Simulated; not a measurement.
# Cl2H4MgO2: two geometries relaxed, part 2 of 2

Aim: relax the geometries before and after the reaction (exchange6), and see whether they are two minima and how far apart in energy. Meant to form: Mg1–O5, H4–O7, H6–Cl2; to break: Mg1–Cl2, H4–O5, H6–O7. The start is a guess near the saddle point, from which both ends are pulled out.

RKS r2SCANh-D4/6-31G. Earlier steps stand in the parts before.

**4. Pulling towards end B**

Springs on the bonds that form and break draw the guess towards this end; the thresholds are loose.

Input file input.yaml:

```yaml
crystal:
  periodic: [false, false, false]
  atoms:
    - { symbol: Mg, position_ang: [-1.1823, -1.3244, -0.7311] }
    - { symbol: Cl, position_ang: [1.5242, -1.8825, -0.0834] }
    - { symbol: Cl, position_ang: [-2.5437, -2.1555, -2.1458] }
    - { symbol: H, position_ang: [0.1331, 1.0146, 0.4941] }
    - { symbol: O, position_ang: [-1.0366, 0.9759, -0.0063] }
    - { symbol: H, position_ang: [1.5198, -0.279, 0.6221] }
    - { symbol: O, position_ang: [1.3381, 0.9432, 0.9126] }
    - { symbol: H, position_ang: [-1.6152, 1.3002, 0.6819] }
    - { symbol: H, position_ang: [1.8625, 1.4076, 0.2558] }
basis:
  gaussian: { orbitals: "6-31G" }
hamiltonian:
  xc: r2scanh
  dispersion: d4
relax:
  f_tol: 0.15
  max_steps: 25
  restrain:
    - { distance: [0, 4], at: 2.07, k: 30.0 }
    - { distance: [3, 6], at: 0.97, k: 30.0 }
    - { distance: [5, 1], at: 1.33, k: 30.0 }
    - { distance: [0, 1], at: 3.73, k: 30.0 }
    - { distance: [3, 4], at: 2.27, k: 30.0 }
    - { distance: [5, 6], at: 2.27, k: 30.0 }
```

Run with:

```
> dft run input.yaml --threads 2 --pin off --max-ram 3072MiB --backend cpu --events-out ev --progress --plain --runs-dir out
```

The program printed:

```text
Warning: RAYON_NUM_THREADS=2 ignored (pool sized by the plan → 2); use --threads N
The last accepted step is kept in <dir> (removed where the run ends without a failure and the disk answers)
Engine: dft, aarch64-unknown-linux-gnu
Functional definition: r2SCANh
  parameter a = 0.1
  parameter k0 = 0.174
  parameter k1 = 0.065
  parameter a1 = 4.9479
  exchange = (1 - a)*r2scan_x(k0 = k0, k1 = k1, a1 = a1) + a*exact_x
  correlation = r2scan_c
763 factors; integrals over basis functions are off by at most 1.3e-4 eV
mean field evaluation 1: about -34636.7317 eV, gradient 6.2e1 eV
mean field evaluation 2: about -34613.8961 eV, gradient 1.2e2 eV
mean field evaluation 4: about -34644.1954 eV, gradient 7.4e0 eV
mean field evaluation 8: about -34644.3145 eV, gradient 4.9e-1 eV
mean field evaluation 16: about -34644.3151 eV, gradient 4.0e-5 eV
mean field -34644.31506708 eV, -1273.1550959550 hartree, gradient 4.0e-5 eV, S^2 0.000000; 0 other end points of the search recorded, 0 dependent functions left out
the calculation of the forces begins
reference -34644.31508167 eV, -1273.1550964913 hartree; 33, 33 occupied and 32, 32 virtual orbitals, 763 factors
relax step   1: F+E_penalty+E_count = -34644.35911602 eV  Δ(F+E_penalty+E_count) = +0.000e0 eV  max|allowed force component| = 3.292e0 eV/Å  E_restraint = 47.74785764 eV  max|allowed force component, restraints' pulls added| = 3.819e1 eV/Å  Δτ_max = 0.0000 Å  (24 SCF iters, accepted)
  distance Mg 0 - O 4 = 2.4162 Å
  distance H 3 - O 6 = 1.2776 Å
  distance H 5 - Cl 1 = 1.7518 Å
  distance Mg 0 - Cl 1 = 2.8383 Å
  distance H 3 - O 4 = 1.2728 Å
  distance H 5 - O 6 = 1.2693 Å
these checks for a lower state are left out or cut short: starts, cluster_reference, orbital_swaps, neighbouring_geometries, increment
763 factors; integrals over basis functions are off by at most 2.3e-4 eV
mean field -34643.65774626 eV, -1273.1309398604 hartree, gradient 2.0e-5 eV, S^2 0.000000; 0 other end points of the search recorded, 0 dependent functions left out
the calculation of the forces begins
reference -34643.65776092 eV, -1273.1309403993 hartree; 33, 33 occupied and 32, 32 virtual orbitals, 763 factors
relax step   2: F+E_penalty+E_count = -34643.70177731 eV  Δ(F+E_penalty+E_count) = +6.573e-1 eV  max|allowed force component| = 3.386e0 eV/Å  E_restraint = 20.07890278 eV  max|allowed force component, restraints' pulls added| = 2.518e1 eV/Å  Δτ_max = 0.1940 Å  (34 SCF iters, accepted)
  distance Mg 0 - O 4 = 2.2151 Å
  distance H 3 - O 6 = 1.1047 Å
  distance H 5 - Cl 1 = 1.5322 Å
  distance Mg 0 - Cl 1 = 3.1897 Å
  distance H 3 - O 4 = 1.5754 Å
  distance H 5 - O 6 = 1.5742 Å
these checks for a lower state are left out or cut short: starts, cluster_reference, orbital_swaps, neighbouring_geometries, increment
763 factors; integrals over basis functions are off by at most 3.0e-4 eV
mean field evaluation 32: about -34643.3971 eV, gradient 1.2e-5 eV
mean field -34643.39707824 eV, -1273.1213604875 hartree, gradient 1.2e-5 eV, S^2 0.000000; 0 other end points of the search recorded, 0 dependent functions left out
the calculation of the forces begins
reference -34643.39709312 eV, -1273.1213610343 hartree; 33, 33 occupied and 32, 32 virtual orbitals, 763 factors
relax step   3: F+E_penalty+E_count = -34643.44069878 eV  Δ(F+E_penalty+E_count) = +2.611e-1 eV  max|allowed force component| = 3.524e0 eV/Å  E_restraint = 5.19885951 eV  max|allowed force component, restraints' pulls added| = 1.049e1 eV/Å  Δτ_max = 0.1913 Å  (35 SCF iters, accepted)
  distance Mg 0 - O 4 = 2.0534 Å
  distance H 3 - O 6 = 0.9297 Å
  distance H 5 - Cl 1 = 1.3553 Å
  distance Mg 0 - Cl 1 = 3.4302 Å
  distance H 3 - O 4 = 1.9171 Å
  distance H 5 - O 6 = 1.9099 Å
these checks for a lower state are left out or cut short: starts, cluster_reference, orbital_swaps, neighbouring_geometries, increment
763 factors; integrals over basis functions are off by at most 3.0e-4 eV
mean field -34643.30373519 eV, -1273.1179301935 hartree, gradient 1.4e-5 eV, S^2 0.000000; 0 other end points of the search recorded, 0 dependent functions left out
the calculation of the forces begins
reference -34643.30375038 eV, -1273.1179307518 hartree; 33, 33 occupied and 32, 32 virtual orbitals, 763 factors
relax step   4: F+E_penalty+E_count = -34643.34548254 eV  Δ(F+E_penalty+E_count) = +9.522e-2 eV  max|allowed force component| = 2.695e0 eV/Å  E_restraint = 0.29845006 eV  max|allowed force component, restraints' pulls added| = 2.697e0 eV/Å  Δτ_max = 0.1922 Å  (28 SCF iters, accepted)
  distance Mg 0 - O 4 = 1.9690 Å
  distance H 3 - O 6 = 0.9397 Å
  distance H 5 - Cl 1 = 1.2994 Å
  distance Mg 0 - Cl 1 = 3.6914 Å
  distance H 3 - O 4 = 2.2087 Å
  distance H 5 - O 6 = 2.2190 Å
these checks for a lower state are left out or cut short: starts, cluster_reference, orbital_swaps, neighbouring_geometries, increment
763 factors; integrals over basis functions are off by at most 3.2e-4 eV
mean field -34643.47367575 eV, -1273.1241753939 hartree, gradient 1.6e-5 eV, S^2 0.000000; 0 other end points of the search recorded, 0 dependent functions left out
the calculation of the forces begins
reference -34643.47369088 eV, -1273.1241759500 hartree; 33, 33 occupied and 32, 32 virtual orbitals, 763 factors
relax step   5: F+E_penalty+E_count = -34643.51442577 eV  Δ(F+E_penalty+E_count) = -1.689e-1 eV  max|allowed force component| = 2.439e0 eV/Å  E_restraint = 0.12601910 eV  max|allowed force component, restraints' pulls added| = 1.778e0 eV/Å  Δτ_max = 0.1998 Å  (29 SCF iters, accepted)
  distance Mg 0 - O 4 = 1.9863 Å
  distance H 3 - O 6 = 0.9878 Å
  distance H 5 - Cl 1 = 1.3335 Å
  distance Mg 0 - Cl 1 = 3.7319 Å
  distance H 3 - O 4 = 2.2484 Å
  distance H 5 - O 6 = 2.2455 Å
these checks for a lower state are left out or cut short: starts, cluster_reference, orbital_swaps, neighbouring_geometries, increment
763 factors; integrals over basis functions are off by at most 3.2e-4 eV
mean field -34643.56124494 eV, -1273.1273935022 hartree, gradient 2.3e-5 eV, S^2 0.000000; 0 other end points of the search recorded, 0 dependent functions left out
the calculation of the forces begins
reference -34643.56126008 eV, -1273.1273940586 hartree; 33, 33 occupied and 32, 32 virtual orbitals, 763 factors
relax step   6: F+E_penalty+E_count = -34643.60180761 eV  Δ(F+E_penalty+E_count) = -8.738e-2 eV  max|allowed force component| = 2.371e0 eV/Å  E_restraint = 0.11284900 eV  max|allowed force component, restraints' pulls added| = 1.326e0 eV/Å  Δτ_max = 0.1948 Å  (29 SCF iters, accepted)
  distance Mg 0 - O 4 = 1.9881 Å
  distance H 3 - O 6 = 0.9749 Å
  distance H 5 - Cl 1 = 1.3362 Å
  distance Mg 0 - Cl 1 = 3.7183 Å
  distance H 3 - O 4 = 2.2531 Å
  distance H 5 - O 6 = 2.2516 Å
these checks for a lower state are left out or cut short: starts, cluster_reference, orbital_swaps, neighbouring_geometries, increment
763 factors; integrals over basis functions are off by at most 3.1e-4 eV
mean field -34643.64144438 eV, -1273.1303407775 hartree, gradient 1.9e-5 eV, S^2 0.000000; 0 other end points of the search recorded, 0 dependent functions left out
the calculation of the forces begins
reference -34643.64145946 eV, -1273.1303413316 hartree; 33, 33 occupied and 32, 32 virtual orbitals, 763 factors
relax step   7: F+E_penalty+E_count = -34643.68230213 eV  Δ(F+E_penalty+E_count) = -8.049e-2 eV  max|allowed force component| = 2.090e0 eV/Å  E_restraint = 0.10425650 eV  max|allowed force component, restraints' pulls added| = 6.354e-1 eV/Å  Δτ_max = 0.2000 Å  (28 SCF iters, accepted)
  distance Mg 0 - O 4 = 1.9904 Å
  distance H 3 - O 6 = 0.9752 Å
  distance H 5 - Cl 1 = 1.3323 Å
  distance Mg 0 - Cl 1 = 3.7208 Å
  distance H 3 - O 4 = 2.2550 Å
  distance H 5 - O 6 = 2.2536 Å
these checks for a lower state are left out or cut short: starts, cluster_reference, orbital_swaps, neighbouring_geometries, increment
763 factors; integrals over basis functions are off by at most 3.1e-4 eV
mean field evaluation 64: about -34643.6571 eV, gradient 3.0e-3 eV
mean field -34643.65713306 eV, -1273.1309173258 hartree, gradient 1.8e-5 eV, S^2 0.000000; 0 other end points of the search recorded, 0 dependent functions left out
the calculation of the forces begins
reference -34643.65714815 eV, -1273.1309178802 hartree; 33, 33 occupied and 32, 32 virtual orbitals, 763 factors
relax step   8: F+E_penalty+E_count = -34643.69788394 eV  Δ(F+E_penalty+E_count) = -1.558e-2 eV  max|allowed force component| = 1.895e0 eV/Å  E_restraint = 0.08985686 eV  max|allowed force component, restraints' pulls added| = 3.749e-1 eV/Å  Δτ_max = 0.2000 Å  (28 SCF iters, accepted)
  distance Mg 0 - O 4 = 1.9966 Å
  distance H 3 - O 6 = 0.9788 Å
  distance H 5 - Cl 1 = 1.3245 Å
  distance Mg 0 - Cl 1 = 3.7213 Å
  distance H 3 - O 4 = 2.2576 Å
  distance H 5 - O 6 = 2.2536 Å
these checks for a lower state are left out or cut short: starts, cluster_reference, orbital_swaps, neighbouring_geometries, increment
763 factors; integrals over basis functions are off by at most 3.1e-4 eV
mean field -34643.67156478 eV, -1273.1314476816 hartree, gradient 1.2e-5 eV, S^2 0.000000; 0 other end points of the search recorded, 0 dependent functions left out
the calculation of the forces begins
reference -34643.67157982 eV, -1273.1314482345 hartree; 33, 33 occupied and 32, 32 virtual orbitals, 763 factors
relax step   9: F+E_penalty+E_count = -34643.71223116 eV  Δ(F+E_penalty+E_count) = -1.435e-2 eV  max|allowed force component| = 1.992e0 eV/Å  E_restraint = 0.10222170 eV  max|allowed force component, restraints' pulls added| = 1.462e-1 eV/Å  Δτ_max = 0.2000 Å  (28 SCF iters, accepted)
  distance Mg 0 - O 4 = 1.9904 Å
  distance H 3 - O 6 = 0.9730 Å
  distance H 5 - Cl 1 = 1.3284 Å
  distance Mg 0 - Cl 1 = 3.7218 Å
  distance H 3 - O 4 = 2.2570 Å
  distance H 5 - O 6 = 2.2547 Å
these checks for a lower state are left out or cut short: starts, cluster_reference, orbital_swaps, neighbouring_geometries, increment
763 factors; integrals over basis functions are off by at most 3.1e-4 eV
mean field -34643.65605024 eV, -1273.1308775330 hartree, gradient 1.3e-5 eV, S^2 0.000000; 0 other end points of the search recorded, 0 dependent functions left out
the calculation of the forces begins
reference -34643.65606529 eV, -1273.1308780858 hartree; 33, 33 occupied and 32, 32 virtual orbitals, 763 factors
relax step  10: F+E_penalty+E_count = -34643.69678312 eV  Δ(F+E_penalty+E_count) = +1.545e-2 eV  max|allowed force component| = 1.912e0 eV/Å  E_restraint = 0.09626390 eV  max|allowed force component, restraints' pulls added| = 6.492e-1 eV/Å  Δτ_max = 0.1907 Å  (29 SCF iters, rejected (line search))
  distance Mg 0 - O 4 = 1.9934 Å
  distance H 3 - O 6 = 0.9752 Å
  distance H 5 - Cl 1 = 1.3291 Å
  distance Mg 0 - Cl 1 = 3.7205 Å
  distance H 3 - O 4 = 2.2572 Å
  distance H 5 - O 6 = 2.2538 Å
these checks for a lower state are left out or cut short: starts, cluster_reference, orbital_swaps, neighbouring_geometries, increment
763 factors; integrals over basis functions are off by at most 3.1e-4 eV
mean field -34643.67685046 eV, -1273.1316419269 hartree, gradient 1.3e-5 eV, S^2 0.000000; 0 other end points of the search recorded, 0 dependent functions left out
the calculation of the forces begins
reference -34643.67686550 eV, -1273.1316424796 hartree; 33, 33 occupied and 32, 32 virtual orbitals, 763 factors
relax step  11: F+E_penalty+E_count = -34643.71757045 eV  Δ(F+E_penalty+E_count) = -5.339e-3 eV  max|allowed force component| = 1.953e0 eV/Å  E_restraint = 0.10383491 eV  max|allowed force component, restraints' pulls added| = 3.729e-1 eV/Å  Δτ_max = 0.0922 Å  (29 SCF iters, accepted)
  distance Mg 0 - O 4 = 1.9910 Å
  distance H 3 - O 6 = 0.9784 Å
  distance H 5 - Cl 1 = 1.3290 Å
  distance Mg 0 - Cl 1 = 3.7205 Å
  distance H 3 - O 4 = 2.2549 Å
  distance H 5 - O 6 = 2.2529 Å
these checks for a lower state are left out or cut short: starts, cluster_reference, orbital_swaps, neighbouring_geometries, increment
763 factors; integrals over basis functions are off by at most 3.1e-4 eV
mean field -34643.67777822 eV, -1273.1316760213 hartree, gradient 1.2e-5 eV, S^2 0.000000; 0 other end points of the search recorded, 0 dependent functions left out
the calculation of the forces begins
reference -34643.67779325 eV, -1273.1316765739 hartree; 33, 33 occupied and 32, 32 virtual orbitals, 763 factors
relax step  12: F+E_penalty+E_count = -34643.71852226 eV  Δ(F+E_penalty+E_count) = -9.518e-4 eV  max|allowed force component| = 1.944e0 eV/Å  E_restraint = 0.10154531 eV  max|allowed force component, restraints' pulls added| = 1.951e-2 eV/Å  Δτ_max = 0.0663 Å  (29 SCF iters, accepted)
  distance Mg 0 - O 4 = 1.9913 Å
  distance H 3 - O 6 = 0.9740 Å
  distance H 5 - Cl 1 = 1.3277 Å
  distance Mg 0 - Cl 1 = 3.7206 Å
  distance H 3 - O 4 = 2.2559 Å
  distance H 5 - O 6 = 2.2535 Å
763 factors; integrals over basis functions are off by at most 3.1e-4 eV
mean field evaluation 96: about -34643.6705 eV, gradient 1.1e-1 eV
mean field -34643.67777822 eV, -1273.1316760213 hartree, gradient 1.2e-5 eV, S^2 0.000000; 1 other end points of the search recorded, 0 dependent functions left out
the calculation of the forces begins
reference -34643.67779325 eV, -1273.1316765739 hartree; 33, 33 occupied and 32, 32 virtual orbitals, 763 factors
Total energy: -34643.71853729 eV, -1273.1331738897 hartree
Atom 0 at    -1.734823    -0.906870    -0.933469 Å, force     0.627175     1.943285     1.252782 eV/Å
Atom 1 at     1.675546    -2.106297    -0.054015 Å, force    -0.244120     0.149913    -0.038823 eV/Å
Atom 2 at    -2.614757    -2.536796    -2.208944 Å, force     0.001042     0.000532    -0.001494 eV/Å
Atom 3 at     0.618150     1.229215     0.907474 Å, force    -0.520804    -0.094333    -0.152863 eV/Å
Atom 4 at    -1.424410     0.794033     0.054418 Å, force     0.029048    -1.944018    -1.015946 eV/Å
Atom 5 at     2.024494    -0.958020     0.513956 Å, force    -0.109449     0.429499     0.071366 eV/Å
Atom 6 at     1.590654     1.208628     0.956544 Å, force     0.194221    -0.486483    -0.102356 eV/Å
Atom 7 at    -2.087113     1.401267     0.411756 Å, force     0.004257    -0.004453    -0.004248 eV/Å
Atom 8 at     1.952159     1.874941     0.352179 Å, force     0.018631     0.006058    -0.008417 eV/Å
Dipole moment:    -0.081734     0.925135     0.213864 e Å
```

Wall time 57 s (2 threads of Arm Neoverse V1, shared host); peak memory 0.18 GiB.

Relaxation path:

```
step  energy from step 1 (eV)  largest force component (eV/Å)
   1                   0.0000                          3.2921
   2                   0.6573                          3.3857
   3                   0.9184                          3.5243
   4                   1.0136                          2.6952
   5                   0.8447                          2.4385
   6                   0.7573                          2.3708
   7                   0.6768                          2.0901
   8                   0.6612                          1.8955
   9                   0.6469                          1.9915
 10x                   0.6623                          1.9121
  11                   0.6415                          1.9533
  12                   0.6406                          1.9440
```

Step 1 is the start. 1 step was tried and not accepted (marked x). Energies and forces in the table leave out the springs, which the log lists apart; the run stops on the force with the springs' pull added.

After: Bond lengths: Mg1–Cl3 2.249 Å, Mg1–O5 1.991 Å, Cl2–H6 1.328 Å, H4–O7 0.974 Å, O5–H8 0.967 Å, O7–H9 0.969 Å. Angles: Cl3–Mg1–O5 164.0°, Mg1–O5–H8 127.8°, H4–O7–H9 109.0°.

Pairs that crossed the distance rule for bonds on the way: came closer Cl2–H6, H4–O7; moved apart Mg1–Cl2.

**5. Relaxing end B**

It starts where the restrained run ended.

Input file input.yaml:

```yaml
crystal:
  periodic: [false, false, false]
  atoms:
    - { symbol: Mg, position_ang: [-1.734823, -0.90687, -0.933469] }
    - { symbol: Cl, position_ang: [1.675546, -2.106297, -0.054015] }
    - { symbol: Cl, position_ang: [-2.614757, -2.536796, -2.208944] }
    - { symbol: H, position_ang: [0.61815, 1.229215, 0.907474] }
    - { symbol: O, position_ang: [-1.42441, 0.794033, 0.054418] }
    - { symbol: H, position_ang: [2.024494, -0.95802, 0.513956] }
    - { symbol: O, position_ang: [1.590654, 1.208628, 0.956544] }
    - { symbol: H, position_ang: [-2.087113, 1.401267, 0.411756] }
    - { symbol: H, position_ang: [1.952159, 1.874941, 0.352179] }
basis:
  gaussian: { orbitals: "6-31G" }
hamiltonian:
  xc: r2scanh
  dispersion: d4
relax:
  f_tol: 0.03
  max_steps: 50
output:
  orbitals: {}
```

Run with:

```
> dft run input.yaml --threads 2 --pin off --max-ram 3072MiB --backend cpu --events-out ev --progress --plain --runs-dir out
```

The program printed, shortened:

```text
Warning: RAYON_NUM_THREADS=2 ignored (pool sized by the plan → 2); use --threads N
[...]
[... 1 set-up line as earlier in the session ...]
[...]
771 factors; integrals over basis functions are off by at most 1.4e-4 eV
[...]
mean field -34643.67771683 eV, -1273.1316737655 hartree, gradient 2.2e-5 eV, S^2 0.000000; 0 other end points of the search recorded, 0 dependent functions left out
[...]
reference -34643.67773187 eV, -1273.1316743181 hartree; 33, 33 occupied and 32, 32 virtual orbitals, 771 factors
relax step   1: F+E_penalty+E_count = -34643.71846087 eV  Δ(F+E_penalty+E_count) = +0.000e0 eV  max|allowed force component| = 1.944e0 eV/Å  Δτ_max = 0.0000 Å  (26 SCF iters, accepted)
[...]
relax step   5: F+E_penalty+E_count = -34645.64150088 eV  Δ(F+E_penalty+E_count) = -6.049e-1 eV  max|allowed force component| = 1.194e0 eV/Å  Δτ_max = 0.1989 Å  (27 SCF iters, accepted)
[...]
Total energy: -34646.84147883 eV, -1273.2479398743 hartree
Atom 0 at    -0.903664    -1.275368    -0.740575 Å, force    -0.001071     0.006234     0.000709 eV/Å
Atom 1 at     1.285164    -1.932358    -0.337266 Å, force     0.012076     0.000914     0.004151 eV/Å
Atom 2 at    -2.874675    -1.981688    -1.614948 Å, force    -0.012536    -0.002260    -0.003150 eV/Å
Atom 3 at    -0.035078     0.887532     0.350134 Å, force     0.001881    -0.004754    -0.002359 eV/Å
Atom 4 at    -0.922113     0.524673    -0.038964 Å, force     0.002677     0.001320     0.001436 eV/Å
Atom 5 at     1.768047     0.064711     0.609622 Å, force     0.000961     0.003719     0.000572 eV/Å
Atom 6 at     1.359143     0.940420     0.787287 Å, force    -0.003624    -0.004015    -0.002009 eV/Å
Atom 7 at    -1.672757     1.128706     0.019628 Å, force    -0.001833    -0.000859    -0.001254 eV/Å
Atom 8 at     1.995834     1.643474     0.964980 Å, force     0.001470    -0.000298     0.001904 eV/Å
Dipole moment:     0.577542     1.527811     0.659655 e Å
```

Wall time 86 s (2 threads of Arm Neoverse V1, shared host); peak memory 0.18 GiB.

The steps of the relaxation:

```
step  energy from step 1 (eV)  largest force component (eV/Å)
   1                   0.0000                          1.9440
   2                  -0.4732                          0.8568
   3                  -0.8571                          1.1899
   4                  -1.3181                          1.4581
   5                  -1.9230                          1.1939
   6                  -2.3534                          1.8473
   7                  -2.6626                          2.0739
   8                  -2.9289                          1.3613
   9                  -3.0775                          0.5951
  10                  -3.0855                          0.4035
  11                  -3.1135                          0.1446
  12                  -3.1202                          0.1798
  13                  -3.1220                          0.0617
  14                  -3.1227                          0.0317
  15                  -3.1228                          0.0713
  16                  -3.1229                          0.0468
  17                  -3.1230                          0.0125
```

Step 1 is the start.

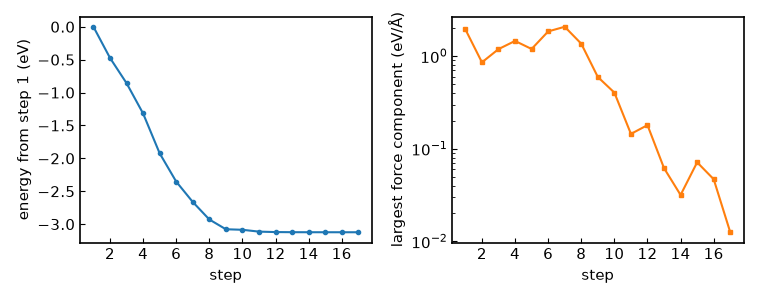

Energy and largest force along the relaxation.

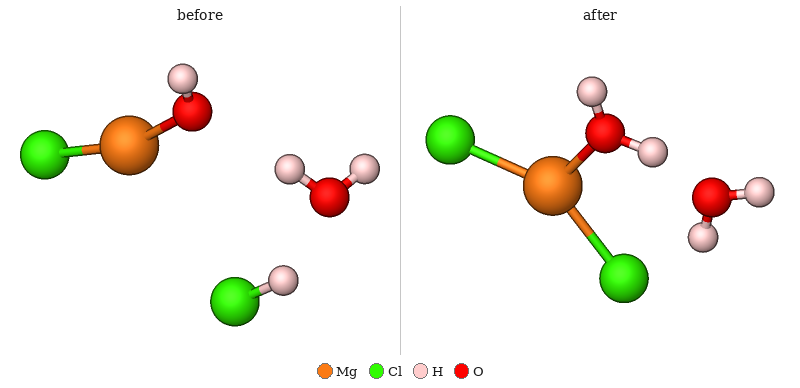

Before and after, at one scale.

After: Bond lengths: Mg1–Cl2 2.321 Å, Mg1–Cl3 2.269 Å, Mg1–O5 1.932 Å, H4–O5 1.034 Å, H6–O7 0.983 Å, O5–H8 0.965 Å, O7–H9 0.965 Å. Angles: Cl2–Mg1–Cl3 143.0°, Cl2–Mg1–O5 102.1°, Cl3–Mg1–O5 114.9°, Mg1–O5–H4 117.1°, Mg1–O5–H8 127.8°, H4–O5–H8 115.1°, H6–O7–H9 114.1°.

Pairs that crossed the distance rule for bonds on the way: came closer Mg1–Cl2, H4–O5, H6–O7; moved apart Cl2–H6, H4–O7.

**6. Outcome**

What follows sums up all 2 parts.

| quantity | value |
| --- | --- |
| end A | 13 moves, 2.028 eV lower |
| end B | 16 moves, 3.123 eV lower |
| largest difference between the ends | 0.05 Å |
| end B relative to end A | -0.001 eV |

What this shows: The two relaxations end at one structure, within 0.05 Å: no second minimum was found from this start, which doesn't rule one out. The basis is very small, so the numbers are rough.
